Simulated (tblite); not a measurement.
## Run report: C4H10FGe, frequency calculation

C4H10FGe, multiplicity 2, SMILES C[CH](C)[Ge]([CH3])[F], computed with GFN2-xTB harmonic vibrations, gas phase (tblite 0.8.0).

It belongs to a series of runs on one base structure; here: H removed from Ge.

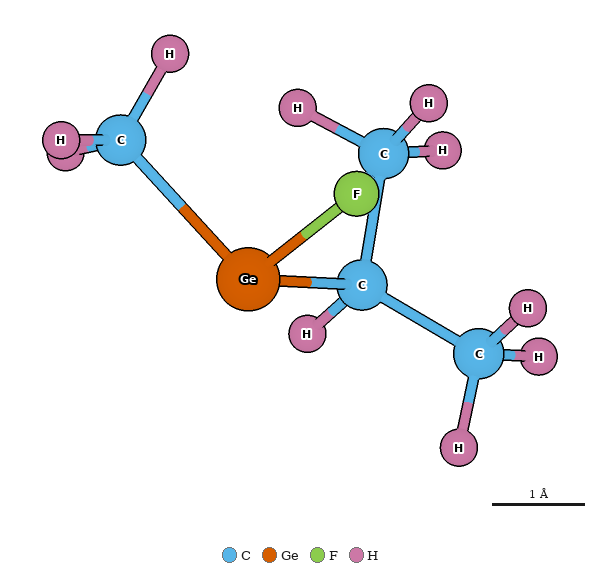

*The structure as given in the input (ball-and-stick view, seen at a tilt). Sticks mark near contacts.*

Bond lengths as drawn: C–C 1.51 Å, C–Ge 2.06 to 2.15 Å, C–H 1.09 Å and F–Ge 1.83 Å.

### Input file
```
{"job": {"kind": "ir", "xc": "GFN2-xTB", "basis": "xTB"}, "charge": 0, "multiplicity": 2}
C     -0.611278     1.159347     0.504448
C     -0.786553    -0.339573     0.485781
C     -2.039228    -0.786434    -0.229668
Ge     0.932721    -1.147914    -0.526502
C      2.628629    -0.079996    -0.035924
F      0.640591    -0.305753    -2.129250
H     -0.543979     1.545776    -0.510555
H      0.286796     1.443625     1.049827
H     -1.468603     1.630644     0.990825
H     -0.741147    -0.754048     1.494652
H     -2.926202    -0.375240     0.255505
H     -2.025756    -0.439813    -1.261375
H     -2.121449    -1.872711    -0.228414
H      2.496934     0.935537    -0.394548
H      3.497779    -0.518688    -0.516158
H      2.773146    -0.085814     1.039945
```

The first line tells a small driver script what to run in tblite; the rest is the geometry in Å.

Launched with:
```bash
OMP_NUM_THREADS=1 python <driver script> task.json out
```

### What the program printed
```
mode    cm-1     km/mol
  1      38.9      1.23
  2      97.5      0.47
  3     116.4      3.64
  4     137.7      1.28
  5     176.3      6.73
  6     208.3      0.11
  7     216.4      3.24
  8     224.3      3.14
  9     241.2      4.97
 10     384.1      7.59
 11     393.3     12.41
 12     415.8    120.11
 13     461.7     46.97
 14     674.1     30.17
 15     677.8     34.33
 16     920.5      6.09
 17     939.6      2.63
 18     947.2      1.88
 19     969.3      1.88
 20    1129.2    154.56
 21    1144.0      8.86
 22    1183.1     19.28
 23    1223.4     11.84
 24    1306.7      3.67
 25    1397.9      8.49
 26    1409.3      3.44
 27    1432.1      4.31
 28    1449.6      2.38
 29    1475.0      0.53
 30    1478.6      1.46
 31    1485.5      3.98
 32    1489.4      6.66
 33    2937.1     48.86
 34    2958.3     27.02
 35    2975.9     54.75
 36    3008.6     29.18
 37    3015.6      1.13
 38    3018.4     27.84
 39    3022.9      4.90
 40    3026.9     29.75
 41    3029.8     21.21
 42    3035.3     27.28
```

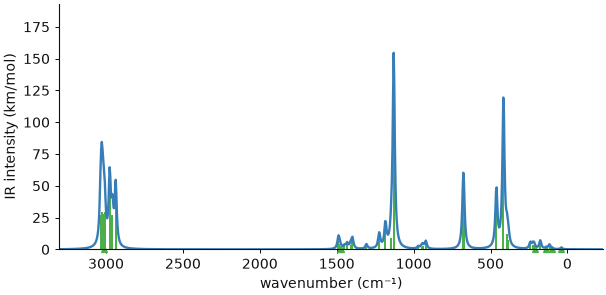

*Harmonic infrared spectrum, unscaled: sticks (degenerate modes added up, dark ones marked on the axis) with a Lorentzian envelope of 16 cm⁻¹ full width, scaled to the tallest stick.*

42 modes from 39 to 3035 cm⁻¹, none imaginary. The strongest line is at 1129 cm⁻¹ (155 km/mol).

### Key numbers

| quantity | value |
| --- | --- |
| outcome | converged |
| total energy | −553.4325 eV |
| zero-point energy | 79.8750 kcal/mol |
| hardware | 1 CPU thread, shared host |
| peak memory | 0.18 GiB |

The GFN2-xTB harmonic vibrations run behind this (16 atoms in its input) needed 0.38 s (wall time) on one thread of Arm Neoverse V2. The machine was shared with other jobs, which can slow a run.
